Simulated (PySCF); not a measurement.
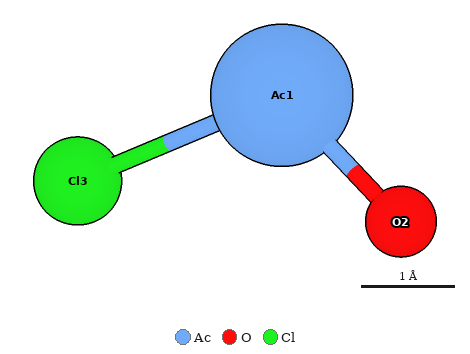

The input geometry (ball-and-stick view, seen at a tilt; atoms are numbered from 1 in the order of the input). Sticks mark near contacts.

Run report: AcClO, single-point calculation

The run: single-point calculation of AcClO (Ac(O)(Cl)). Method and program: RKS PBE0, Ac Stuttgart RSC 1997 with ECP60, O def2-SVP, Cl def2-SVP; non-relativistic Hamiltonian with a scalar-relativistic core potential; density fitting (PySCF 2.14.0).

It belongs to a series of runs on one base structure; here: finer grid at the relaxed geometry.

## The program's output
```
init E= -910.717126425714
  HOMO = -0.24256987840593  LUMO = -0.0851141168844617  gap/eV = 4.28459
cycle= 1 E= -910.717126468532  delta_E= -4.28e-08  |g|= 7.16e-05  |ddm|= 0.0533
  HOMO = -0.242551904988732  LUMO = -0.0851167332641944  gap/eV = 4.28403
cycle= 2 E= -910.717126464249  delta_E= 4.28e-09  |g|= 0.000159  |ddm|= 0.000215
  HOMO = -0.242566756896  LUMO = -0.085114901891652  gap/eV = 4.28448
cycle= 3 E= -910.717126469382  delta_E= -5.13e-09  |g|= 1.83e-05  |ddm|= 0.00015
  HOMO = -0.242564873426869  LUMO = -0.0851146629619519  gap/eV = 4.28444
cycle= 4 E= -910.717126469447  delta_E= -6.46e-11  |g|= 5.02e-06  |ddm|= 7.82e-05
  HOMO = -0.242565808044096  LUMO = -0.0851150234423431  gap/eV = 4.28445
Extra cycle  E= -910.717126469443  delta_E= 3.64e-12  |g|= 6.78e-06  |ddm|= 1.49e-05
converged SCF energy = -910.717126469443
```

This output came from the following input.

## Input
```python
mol = gto.M(atom='''
Ac     0.20999     0.00000    -0.37763
O      1.81843     0.00000     0.72694
Cl    -2.13953     0.00000     1.00601''',
    basis={'Ac': 'Stuttgart RSC 1997', 'O': 'def2-SVP', 'Cl': 'def2-SVP'},
    ecp={'Ac': 'Stuttgart RSC 1997'},
    charge=0, spin=0)
mf = dft.RKS(mol, xc='PBE0')
mf.grids.atom_grid = (75, 302)  # f atoms: at least (60, 302), unpruned
mf = mf.density_fit()  # Ac AutoAux, O def2-universal-JKFIT, Cl def2-universal-JKFIT
mf.conv_tol = 1e-09; mf.max_cycle = 55
mf.kernel(dm0)
```

The script is an equivalent of the set-up of the self-consistent field. The run itself was carried out by a driver, which started from the orbitals of the step before it where there was one and computed the further properties.

Launched with:
```bash
OMP_NUM_THREADS=2 python <driver script>
```

## Summary

| quantity | value |
| --- | --- |
| outcome | converged |
| total energy | −910.717126 hartree |
| HOMO | −6.60 eV |
| LUMO | −2.32 eV |
| largest force (length of the vector) | 0.014 eV/Å |
| dipole moment | 8.03 D |
| hardware | 2 threads of AMD EPYC (Zen 5), 16 GiB of memory available, shared host |
| wall time | 9 s (CPU time 18 s) |
| peak memory | 1 GiB |
